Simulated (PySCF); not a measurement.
Input

```
{"job": {"kind": "hnmr", "xc": "PBE", "basis": {"default": "pcJ-1", "I": "dyall-v2z", "Si": "us-pcJ-1"}, "rel": "nr"}, "charge": 0, "multiplicity": 1}
I     -1.460175     1.064737    -1.631301
Si     0.007476    -0.008439    -0.006051
I      1.961362     1.402000     0.373319
I     -1.190189    -0.315464     2.097116
I      0.716196    -2.176309    -0.872385
```

Launched as:

```sh
OMP_NUM_THREADS=1 python heavy_run.py task.json out
```

Geometry: PBE0-D3(BJ)/def2-SVP.

Method: PBE/pcJ-1 I:dyall-v2z Si:us-pcJ-1, SCF density, gas phase, non-relativistic in PySCF.

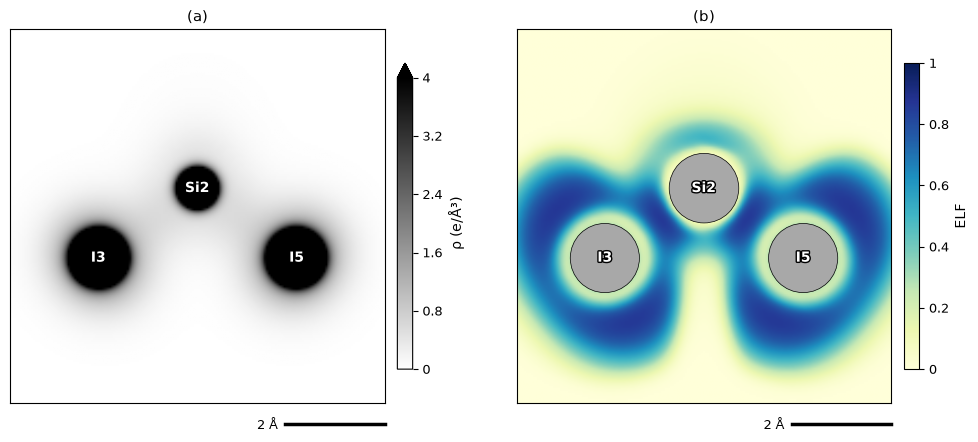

I$_{4}$Si. (a) total electron density; (b) electron localisation function on the plane of atoms I3, Si2 and I5. Grey discs cover the atomic cores in the ELF map.

**Interpret the plot.**

- Atoms in the plane: Si and I.
- Si–I (2.44 Å): ρ is about 0.64 e/Å³ halfway; the ELF peaks at about 0.85 between the atoms: localised, covalent bonding.
- The ELF also peaks beside I3 and I5, away from the bonds: lone-pair regions.

Run time: the PySCF run behind this (5 atoms in its input) took 40 s of wall time on one thread of AMD EPYC 9B14, with a peak memory of 2 GiB. The host was shared with other jobs, which can slow a run.
